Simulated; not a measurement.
# Barriers and T(E) in SiC/Zr, part 3 of 6

Aim: where the metal's Fermi level sits in the semiconductor's gap in SiC/Zr, and what the stack passes. The semiconductor is SiC zinc blende(111), undoped, with its far face capped by hydrogen, and the metal is Zr hcp(0001), in direct contact. After relaxation the nearest pair at the metal is Zr–Si at 3.08 Å, at a slant. The common net has a side of 3.097 Å, which strains the semiconductor by +0.0 % and the metal by -4.1 %, against typed lattice constants near PBE's. The first steps treat the bulk crystals alone.

PBE DFT, plane waves, PAW files (the session's first sound run).

So far. Step 2 (The strained electrode, 6 atoms, electrode SiC zinc …): Little changed from the start: no atom moved by 0.005 Å and no cell edge by 0.1 %.

### Step 4. Relaxing the interfaces

System of this step: SiC/Zr. The cell holds 18 atoms: 6 C, 6 Si, 5 Zr and 1 H. Cell: a = 3.097 Å, b = 3.097 Å, c = 42.234 Å, α = 90.0°, β = 90.0°, γ = 120.0°. Vacuum lies along c.

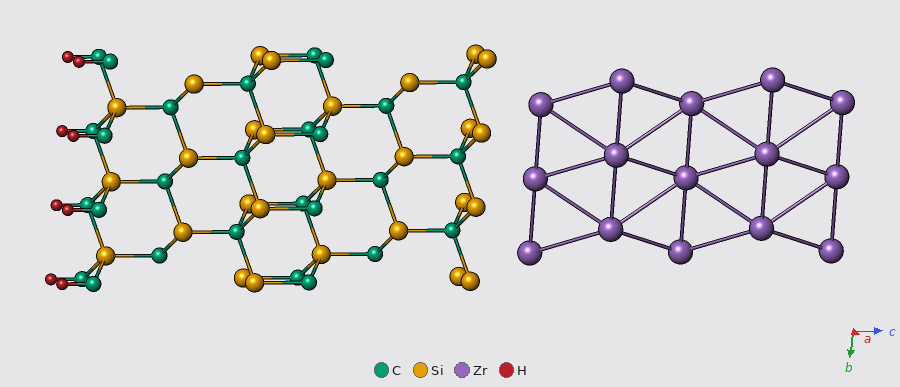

The cell of this step (carbon teal, silicon orange, zirconium purple, hydrogen red). Bonds to atoms that aren't drawn are left out. 1×3×1 cells are drawn. Some periodic images of atoms are drawn too.

The bonds at the contact set its dipole, and with it the barrier heights, so the interface is relaxed first in a short slab. The dipole correction removes the field between the unlike outer faces.

input.yaml

```yaml
crystal:
  lattice:
    - [3.097, 0.0, 0.0]
    - [-1.5485, 2.6820806755, 0.0]
    - [0.0, 0.0, 42.2337954807]
  atoms:
    - { symbol: C, position: [0.0, 0.0, 0.189421763] }
    - { symbol: Si, position: [0.33333333, 0.66666667, 0.2043912155] }
    - { symbol: C, position: [0.33333333, 0.66666667, 0.2492995727] }
    - { symbol: Si, position: [0.66666667, 0.33333333, 0.2642690251] }
    - { symbol: C, position: [0.66666667, 0.33333333, 0.3091773823] }
    - { symbol: Si, position: [0.0, 0.0, 0.3241468348] }
    - { symbol: C, position: [0.0, 0.0, 0.3696080579] }
    - { symbol: Si, position: [0.33333333, 0.66666667, 0.3845775103] }
    - { symbol: C, position: [0.33333333, 0.66666667, 0.4294858675] }
    - { symbol: Si, position: [0.66666667, 0.33333333, 0.4444553199] }
    - { symbol: C, position: [0.66666667, 0.33333333, 0.4893636772] }
    - { symbol: Si, position: [0.0, 0.0, 0.5043331296] }
    - { symbol: Zr, position: [0.33333333, 0.66666667, 0.5586938119] }
    - { symbol: Zr, position: [0.66666667, 0.33333333, 0.6216649181] }
    - { symbol: Zr, position: [0.33333333, 0.66666667, 0.6846360244] }
    - { symbol: Zr, position: [0.66666667, 0.33333333, 0.7476071307] }
    - { symbol: Zr, position: [0.33333333, 0.66666667, 0.810578237] }
    - { symbol: H, position: [0.0, 0.0, 0.1633762706] }
kpoints:
  mp_grid: { grid: [8, 8, 1] }
scf:
  occupations: { method: fermi_dirac, width: 0.1 }
  max_iter: 150
hamiltonian:
  xc: pbe
efield:
  axis: 3
  dipole_correction: true
relax:
  f_tol: 0.04
  max_steps: 60
output:
  forces: true
```

Run with:

```sh
$ dft run input.yaml --threads 4 --pin off --max-ram 12288MiB --backend cpu --events-out ev --progress --plain --runs-dir out
```

Numbers of over 12 decimals in the logs are rounded to 6 here.

The program printed:

```text
[...]
Crystal: 18 atoms, lattice volume = 350.811 Å³
Basis set: ecut = 420 eV, 6801 PW (Γ), exchange–correlation on 48×48×576 points (8 copies of the dense FFT grid, shifted against one another)
Bands: 73, of which v1, the nominal top of the filled ones, is band 55 counted from 1 (54 counted from 0)
Symmetry: 6 space group operations
[...]
k-points: 10 of 64 (time reversal used)
[...]
SCF iter   1: F=—  HF=-26256.582089 eV  |F-HF|=—  |Δ(HF+E_count)|=         —  Δρ=6.32e-3  dr2=5.42e0  ethr=1.77e-3  p=-0.105 e·Å  D=-5.44e-2 V/Å  ΔV_dip=2.30 eV  dr2_dipole=1.12e0  V_vac-E_F(+/−)=4.56/2.27 eV  ⟨swp⟩=12.1  Hψ=4540  notcnv=0  defer=6
efield: sawtooth ramp at fractional position 0.9370 (placed from the atoms, in the widest stretch of the axis that holds none; the zero of the levels goes with the place), width 0.1000; the density the first Hamiltonian is built on has a dipole p = -0.105 e·Å; the dipole correction subtracts the counter field D = -5.44e-2 V/Å, which shifts the + side's vacuum level by +2.30 eV against the − side's; the planar-averaged density in the ramp window peaks in size at 3.0e-4 e/Å³
[...]
SCF iter   2: F=—  HF=-26256.849902 eV  |F-HF|=—  |Δ(HF+E_count)|=   2.68e-1  Δρ=1.02e-2  dr2=6.98e0  ethr=1.77e-3  p=0.062 e·Å  D=3.17e-2 V/Å  ΔV_dip=-1.34 eV  dr2_dipole=8.64e0  V_vac-E_F(+/−)=4.22/5.56 eV  ⟨swp⟩=5.1  Hψ=1425  notcnv=0  defer=16  recentre
[...]
SCF iter  11: F=-26256.498619 eV  HF=-26256.498626 eV  |F-HF|=7.32e-6  |Δ(HF+E_count)|=   1.57e-6  Δρ=3.39e-5  dr2=9.18e-6  ethr=3.67e-8  p=-0.063 e·Å  D=-3.26e-2 V/Å  ΔV_dip=1.38 eV  dr2_dipole=2.57e-6  V_vac-E_F(+/−)=4.25/2.87 eV  ⟨swp⟩=5.0  Hψ=2181  notcnv=0
WARN: efield: at this solve's end the planar-averaged density reaches 9.25e-5 e/Å³ inside the ramp window [0.9133, 0.0607] (bound 1e-5 e/Å³); the window's nearer edge stands 4.34 Å from this solve's nearest atom along the axis. Its work functions, free energy, forces, stress, dipole, levels and responses can be off, and this figure does not tell by how much. A short vacuum, a low `basis.ecutwfc` or `basis.ecutrho_ratio` and negative occupations (`scf.occupations.method`) can put density there. See the manual's quickstart, § The vacuum guard
SCF 1 converged in 11 iterations: F = -26256.498619 eV  dr2 = 9.18e-6
[...]
relax step   1: F+E_penalty+E_count = -26256.49861852 eV  Δ(F+E_penalty+E_count) = +0.000e0 eV  max|allowed force component| = 9.007e-1 eV/Å  Δτ_max = 0.0000 Å  (11 SCF iters, dr2 threshold 4.00e-5 eV, accepted)
[...]
SCF iter   1: F=—  HF=-26256.767974 eV  |F-HF|=—  |Δ(HF+E_count)|=         —  Δρ=8.19e-3  dr2=1.49e0  ethr=1.37e-3  p=-0.063 e·Å  D=-3.26e-2 V/Å  ΔV_dip=1.38 eV  dr2_dipole=7.71e-2  V_vac-E_F(+/−)=4.27/2.90 eV  ⟨swp⟩=1.2  Hψ=2644  notcnv=0  defer=16
efield: sawtooth ramp at fractional position 0.9370 (handed on by an earlier solve), width 0.1000; the density the first Hamiltonian is built on has a dipole p = -0.063 e·Å; the dipole correction subtracts the counter field D = -3.26e-2 V/Å, which shifts the + side's vacuum level by +1.38 eV against the − side's; the planar-averaged density in the ramp window peaks in size at 7.5e-5 e/Å³
[...]
SCF iter   2: F=—  HF=-26256.731332 eV  |F-HF|=—  |Δ(HF+E_count)|=   3.66e-2  Δρ=6.37e-3  dr2=1.05e0  ethr=1.37e-3  p=-0.094 e·Å  D=-4.87e-2 V/Å  ΔV_dip=2.06 eV  dr2_dipole=1.34e-1  V_vac-E_F(+/−)=4.20/2.14 eV  ⟨swp⟩=4.3  Hψ=1522  notcnv=0  defer=18
[...]
SCF iter   8: F=-26256.614850 eV  HF=-26256.614851 eV  |F-HF|=9.94e-7  |Δ(HF+E_count)|=   1.54e-5  Δρ=4.84e-5  dr2=1.17e-5  ethr=4.65e-8  p=-0.062 e·Å  D=-3.21e-2 V/Å  ΔV_dip=1.36 eV  dr2_dipole=7.49e-8  V_vac-E_F(+/−)=4.25/2.89 eV  ⟨swp⟩=5.0  Hψ=2439  notcnv=0
[...]
SCF 2 converged in 8 iterations: F = -26256.614850 eV  dr2 = 1.17e-5
relax step   2: F+E_penalty+E_count = -26256.61484954 eV  Δ(F+E_penalty+E_count) = -1.162e-1 eV  max|allowed force component| = 4.636e-1 eV/Å  Δτ_max = 0.1990 Å  (8 SCF iters, dr2 threshold 5.07e-5 eV, accepted)
SCF iter   1: F=—  HF=-26256.728722 eV  |F-HF|=—  |Δ(HF+E_count)|=         —  Δρ=7.80e-3  dr2=6.26e0  ethr=3.10e-3  p=-0.062 e·Å  D=-3.21e-2 V/Å  ΔV_dip=1.36 eV  dr2_dipole=1.53e0  V_vac-E_F(+/−)=4.25/2.90 eV  ⟨swp⟩=4.5  Hψ=1729  notcnv=0  defer=2
[...]
SCF iter   9: F=-26256.647446 eV  HF=-26256.647449 eV  |F-HF|=2.86e-6  |Δ(HF+E_count)|=   7.79e-8  Δρ=2.18e-5  dr2=7.48e-6  ethr=1.23e-8  p=-0.059 e·Å  D=-3.07e-2 V/Å  ΔV_dip=1.29 eV  dr2_dipole=9.60e-8  V_vac-E_F(+/−)=4.27/2.98 eV  ⟨swp⟩=5.0  Hψ=2435  notcnv=0
[...]
SCF 3 converged in 9 iterations: F = -26256.647446 eV  dr2 = 7.48e-6
relax step   3: F+E_penalty+E_count = -26256.64744599 eV  Δ(F+E_penalty+E_count) = -3.260e-2 eV  max|allowed force component| = 1.307e-1 eV/Å  Δτ_max = 0.1370 Å  (9 SCF iters, dr2 threshold 1.34e-5 eV, accepted)
SCF iter   1: F=—  HF=-26256.649611 eV  |F-HF|=—  |Δ(HF+E_count)|=         —  Δρ=1.37e-3  dr2=9.75e-2  ethr=1.57e-3  p=-0.059 e·Å  D=-3.07e-2 V/Å  ΔV_dip=1.29 eV  dr2_dipole=1.66e-2  V_vac-E_F(+/−)=4.27/2.98 eV  ⟨swp⟩=2.1  Hψ=1051  notcnv=0  defer=20
[...]
SCF iter  10: F=-26256.648371 eV  HF=-26256.648371 eV  |F-HF|=1.47e-8  |Δ(HF+E_count)|=  9.17e-10  Δρ=2.38e-6  dr2=4.77e-8  ethr=9.17e-11  p=-0.056 e·Å  D=-2.88e-2 V/Å  ΔV_dip=1.22 eV  dr2_dipole=2.92e-10  V_vac-E_F(+/−)=4.26/3.04 eV  ⟨swp⟩=5.0  Hψ=2375  notcnv=0
[...]
SCF 4 converged in 10 iterations: F = -26256.648371 eV  dr2 = 4.77e-8
relax step   4: F+E_penalty+E_count = -26256.64837113 eV  Δ(F+E_penalty+E_count) = -9.251e-4 eV  max|allowed force component| = 3.201e-2 eV/Å  Δτ_max = 0.0207 Å  (10 SCF iters, accepted)
SCF converged after 10 iterations
Free energy (F): -26256.648371 eV
[...]
Internal energy: -26256.436593 eV  (E = F + TS)
E sigma→0 (E₀):  -26256.542482 eV
Entropy (-TS):   -0.211778 eV (-11.765 meV/atom)
Fermi energy:    7.272982 eV
Dipole field:    D = -0.028759 V/Å  (p = -0.055755 e·Å, saw-weighted, corrected)
Work function:   Φ+ = 4.2564 eV (in doubt: plateau slope 1.8e-2 eV/Å)   Φ− = 3.0448 eV
Levels:          The Fermi level and band energies are counted from a zero that moves with the ramp; work functions are not
Vacuum region:   at the solve's end the planar-averaged density reaches 1.16e-4 e/Å³ inside the ramp window [0.9133, 0.0607] (bound 1e-5 e/Å³)
[...]
--- Forces (eV/Å), atoms counted from 1 ---
  atom   1  C     -0.00000000     0.00000000     0.01886681
  atom   2  Si     0.00000000    -0.00000000    -0.00272882
  atom   3  C     -0.00000000     0.00000000     0.00109747
  atom   4  Si     0.00000000    -0.00000000    -0.00083712
  atom   5  C     -0.00000000     0.00000000    -0.00189100
  atom   6  Si     0.00000000    -0.00000000     0.02849900
  atom   7  C     -0.00000000     0.00000000    -0.03200518
  atom   8  Si     0.00000000    -0.00000000     0.00236440
  atom   9  C     -0.00000000     0.00000000     0.00727922
  atom  10  Si     0.00000000    -0.00000000     0.00277688
  atom  11  C     -0.00000000     0.00000000    -0.00809073
  atom  12  Si     0.00000000    -0.00000000     0.00031191
  atom  13  Zr    -0.00000000     0.00000000     0.00275630
  atom  14  Zr     0.00000000    -0.00000000    -0.00171886
  atom  15  Zr    -0.00000000     0.00000000    -0.00025194
  atom  16  Zr     0.00000000    -0.00000000    -0.00283452
  atom  17  Zr    -0.00000000     0.00000000     0.00315665
  atom  18  H      0.00000000    -0.00000000    -0.01664873
  max |Σ_I F_I| component: 1.02e-4 eV/Å
--- Relaxed structure (4 steps of the walk, 4 accepted, 0 SCFs on fresh bases) ---
  F+E_penalty+E_count = -26256.64837113 eV   max|allowed force component| = 3.201e-2 eV/Å
  atoms:
    - { symbol: C, position: [1.4094153858754542e-17, -1.8617938113791633e-17, 0.188832] }
    - { symbol: Si, position: [0.333333, 0.666667, 0.202953] }
    - { symbol: C, position: [0.333333, 0.666667, 0.247831] }
    - { symbol: Si, position: [0.666667, 0.333333, 0.262828] }
    - { symbol: C, position: [0.666667, 0.333333, 0.307726] }
    - { symbol: Si, position: [1.3655890130655986e-17, -1.8617938113791636e-17, 0.322689] }
    - { symbol: C, position: [1.3397241661757838e-17, -1.8617938113791633e-17, 0.367637] }
    - { symbol: Si, position: [0.333333, 0.666667, 0.382591] }
    - { symbol: C, position: [0.333333, 0.666667, 0.427525] }
    - { symbol: Si, position: [0.666667, 0.333333, 0.442457] }
    - { symbol: C, position: [0.666667, 0.333333, 0.487385] }
[...]
- { symbol: Zr, position: [0.333333, 0.666667, 0.562913] }
    - { symbol: Zr, position: [0.666667, 0.333333, 0.624676] }
    - { symbol: Zr, position: [0.333333, 0.666667, 0.688729] }
    - { symbol: Zr, position: [0.666667, 0.333333, 0.753119] }
    - { symbol: Zr, position: [0.333333, 0.666667, 0.813073] }
    - { symbol: H, position: [1.402906701769316e-17, -1.8617938113791636e-17, 0.162658] }
```

It took 24 s on 4 threads of Arm Neoverse V2, shared host; peak memory 0.92 GiB.

Step by step:

| step | energy less that of the first step (eV) | largest force component (eV/Å) |
| --- | --- | --- |
| 1 | 0.0000 | 0.9007 |
| 2 | -0.1162 | 0.4636 |
| 3 | -0.1488 | 0.1307 |
| 4 | -0.1498 | 0.0320 |

Forces are held to the 6 operations that the run works with; a distortion that breaks them can't arise in this run.

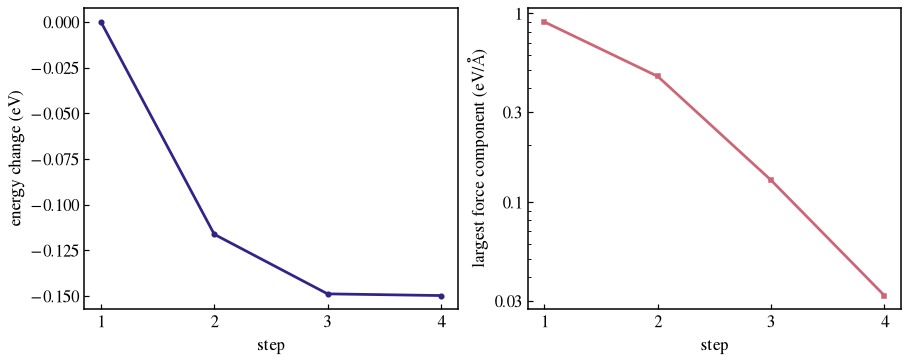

Energy and largest force along the relaxation.

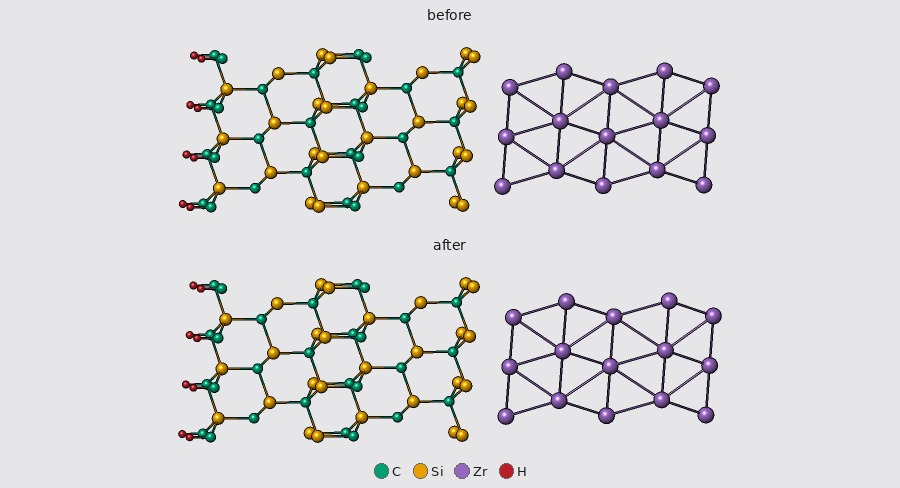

The structure before and after the relaxation, drawn at the same scale. Bonds to atoms that aren't drawn are left out.

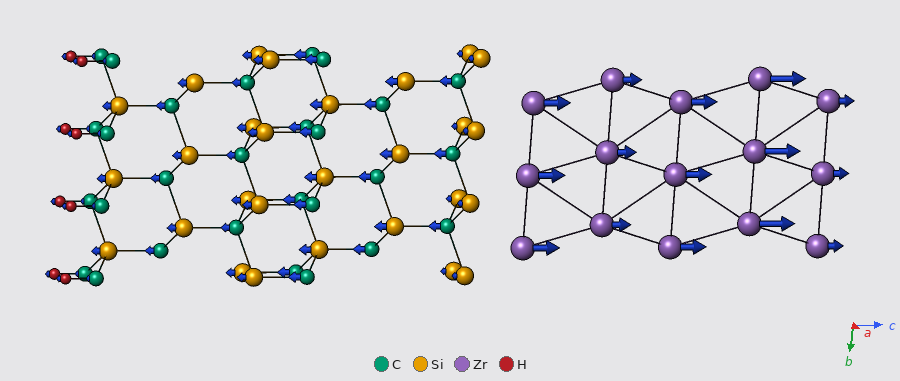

Displacements in the relaxation, exaggerated; the longest in the cell stands for 0.23 Å. Bonds to atoms that aren't drawn are left out. 1×3×1 cells are drawn. Some periodic images of atoms are drawn too.

The atoms that moved most (Å):

```csv
atom,dx,dy,dz,length
Zr16,0.000,0.000,0.233,0.233
Zr13,0.000,0.000,0.178,0.178
Zr15,0.000,0.000,0.173,0.173
Zr14,0.000,0.000,0.127,0.127
Zr17,0.000,0.000,0.105,0.105
Si10,0.000,0.000,-0.084,0.084
Si8,0.000,0.000,-0.084,0.084
C11,0.000,0.000,-0.084,0.084
```

This step gave:

| Property | Result |
| --- | --- |
| free energy | -26256.6484 eV |
| Fermi energy | 7.273 eV |

The largest force component on a free atom ends at 0.032 eV/Å. At one or more of this run's solves the program warned of density in the dipole ramp over its bound, where dipole, forces and levels can be off.

(Continued in part 4 of 6.)

[Logs are printed without paths, hosts, clocks, repeated set-up lines and the standing remarks that a program may print on its own settings, such as how far it seeks lower states.]

[Hosts, paths, dates, database ids (printed as entryN), source tags and the programs' standing remarks are cut or masked in the printed files.]
